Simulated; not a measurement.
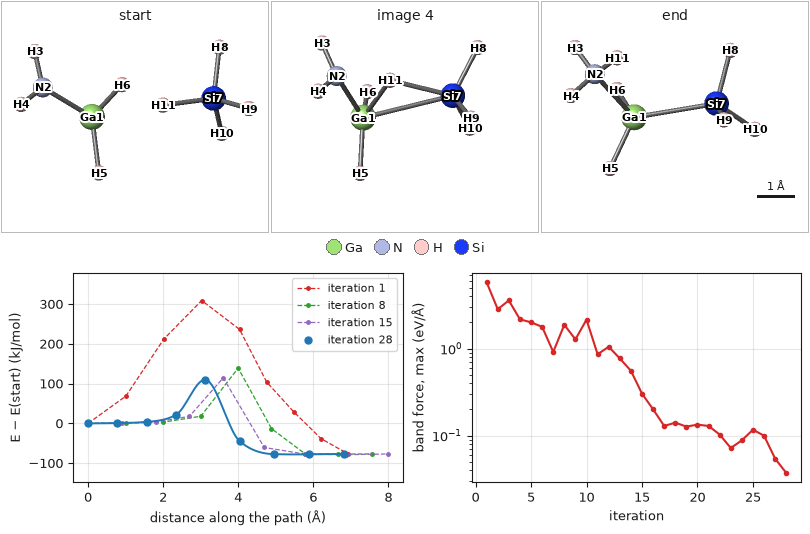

NEB run on GaSiNH$_{8}$, made up at the start of GaNH4 and SiH₄. Images are numbered from 0 (start) to 8 (end). The plot follows the band through its iterations. Style: ball-and-stick. Shown at a tilt.

Method: RKS PBE0-D4/def2-SVP. Run with 7 movable images; climbing image; force threshold 0.05 eV/Å; iteration limit 49; starting path through a guess of the saddle point.

> How did the profile develop, and is the result final?

The result is final at these settings. The band converged in 28 iterations. The largest component of the band force went from 5.8 to 0.037 eV/Å. The climbing image converged on the top of the path. Its vibrational analysis gives one imaginary mode (1348i cm⁻¹), as a transition state must have. The first iteration put the highest image at 309.0 kJ/mol. The energy climbs by 109.8 kJ/mol to image 4 and then falls by 186.7 kJ/mol, so the end point sits at −76.9 kJ/mol. Image 7 lies below both ends, at −77.9 kJ/mol, which points to an intermediate minimum that so few images don't resolve.

Limits of the set-up: the start holds two separate molecules, 2.6 Å apart at their closest, whose relative position is a soft coordinate.

The run took 13 min on 2 threads of AMD EPYC 7R43 64-Core Processor (Zen 3) (shared host), peak memory 0.26 GiB.
